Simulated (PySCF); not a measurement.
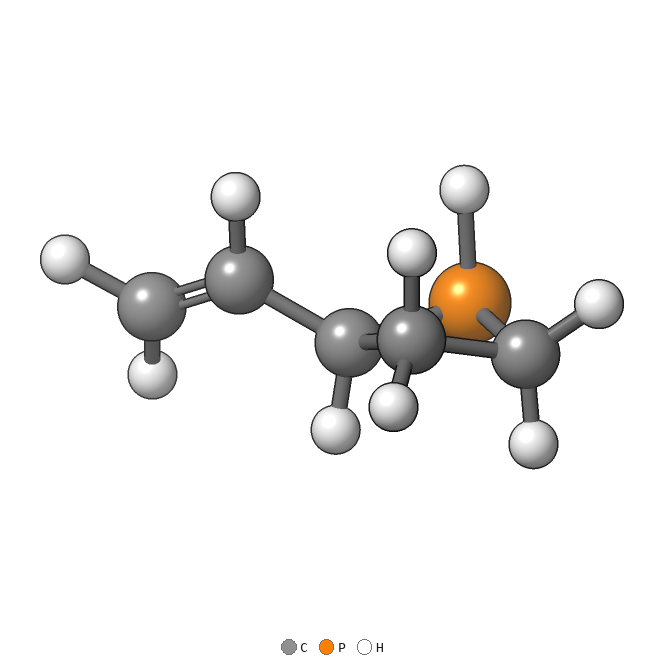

Ball-and-stick drawing of a structure. Double and triple bonds are drawn as two and three sticks.

Geometry: a distorted geometry made from a computed GFN2-xTB structure, not a minimum.

What is the molecular formula?

C5H9P, 15 atoms: 5 carbon, 9 hydrogen and 1 phosphorus.

Name functional groups in it.

Among them: alkene.

Give a SMILES string for it.

C=C[C@@H]1CCP1

How many bonds of each kind are drawn?

8 C–H, 4 C–C, 2 C–P, 1 P–H.

Does it have rings?

Independent rings (smallest set): 1 of 4 members.

The PBE0/pcSseg-1 NMR shielding run behind this (15 atoms in its input) took 12 s on one thread of Intel Xeon 6975P-C, with a peak memory of 0.73 GiB. The host was shared with other jobs.
